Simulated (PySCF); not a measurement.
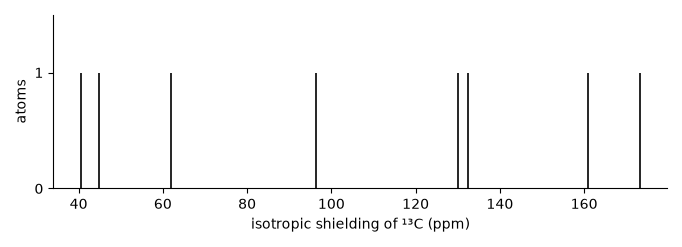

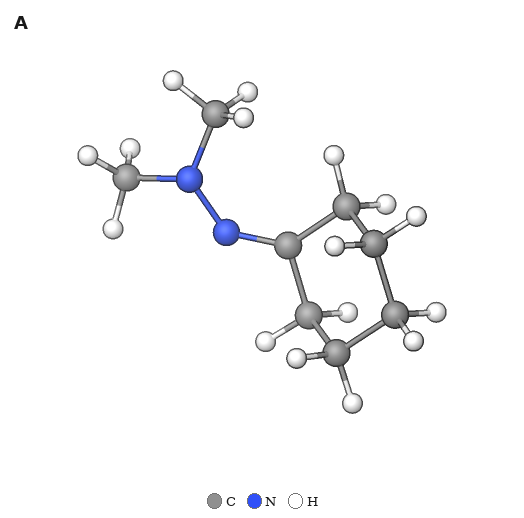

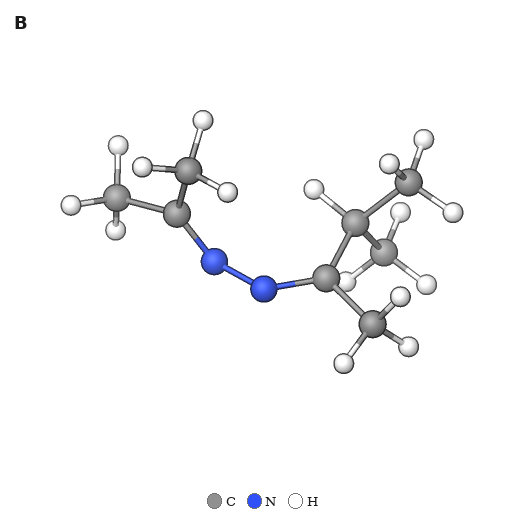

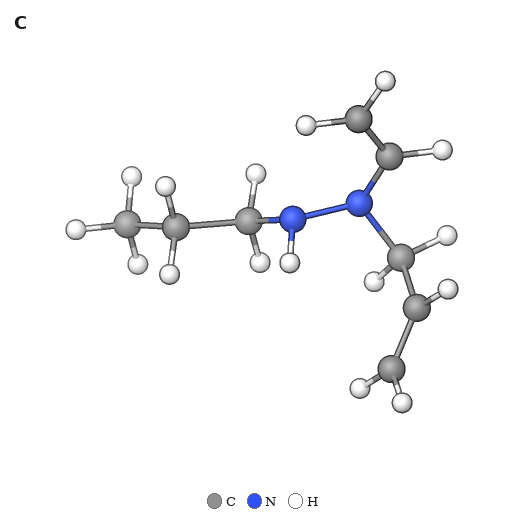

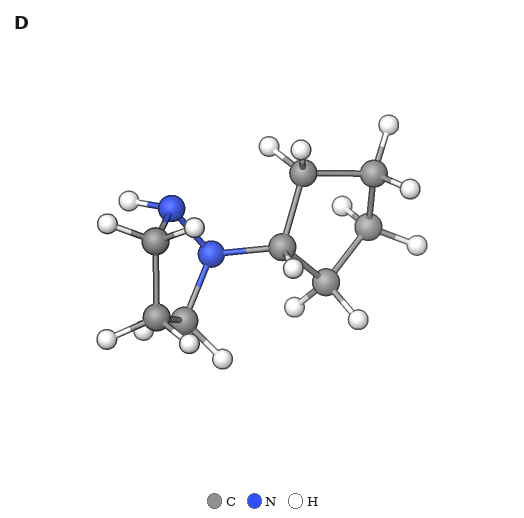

The sticks are computed shieldings of one of the molecules, for one fixed geometry (GFN2-xTB) with near-equal lines merged to their mean. Low shielding means a high chemical shift. Method: GIAO PBE0/pcSseg-1 NMR shielding, non-relativistic, gas phase (PySCF 2.14.0).

Question: Which molecule gives this pattern?

Answer: C, `C=CCN(C=C)NCCC`. Its 8 C atoms give lines at 40.6, 44.9, 61.9, 96.4, 130.0, 132.4, 161.0, 173.2 ppm.

Run times: 4 timed runs behind this (PBE0/pcSseg-1 NMR shielding; inputs of 26 atoms) took 2.7 to 3 min of wall time each, on one thread (processor not recorded).
